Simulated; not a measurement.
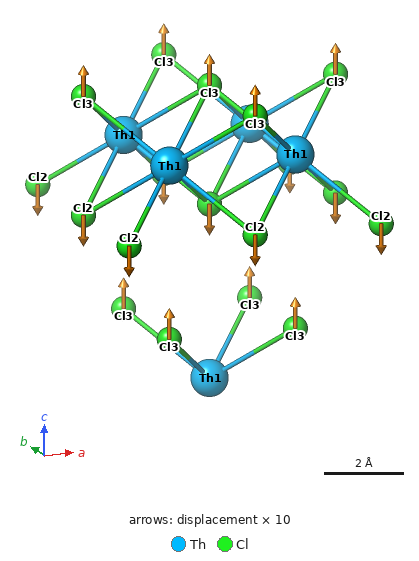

This is a relaxation of crystalline ThCl2 (built on the MoSi2 type). The starting structure is drawn; orange arrows show the displacements (the part carried along by the change of the cell is left out), 10 times their true length.

Style: ball-and-stick. Shown: the atoms within 5.0 Å of the atom that moves most (axes of the conventional cell (2 times the calculation's cell)), slightly off an axis. Lengths and directions refer to the drawn axes.

Case: volume 24.238 Å^3/atom.

The calculation used an electronic-structure code, DFT PBEsol, scalar-relativistic, plane waves, PAW. Set-up: plane-wave cutoff 420 eV; k-point mesh 12 × 12 × 12; occupations gaussian; smearing width 0.05 eV; no spin polarisation; cell relaxed at fixed volume; force threshold 0.04 eV/Å; at most 40 steps.

What happened in the run?

Answer. Over 2 accepted moves (3 points after the start) the energy falls by 44.2 meV per cell of the calculation. The largest force component goes from 0.37 to 0.015 eV/Å. Pressure: 3.15 GPa at the start and −0.68 GPa at the end. At 1 point the geometry stayed and the basis and grid were re-selected for the new cell (energy shift of less than 0.05 meV per cell of the calculation at most each time). The largest moves relative to the cell, 0.083 Å, are those of Cl2 and Cl3. Cl2 goes along −c. Th stays in place. The drawn cell changes at constant volume: a = b 3.436 → 3.497 Å (+1.8 %), c 12.321 → 11.895 Å (−3.5 %). Among the contacts that change: Th1–Th1 3.436 → 3.497 Å, Th1–Cl2 2.892 → 2.944 Å. The space group stays I4/mmm (No. 139).

Time and hardware: the PBEsol fixed-volume relaxation behind this (3 atoms in its input) took 16 s on 4 threads (processor not recorded). The program was a development build.
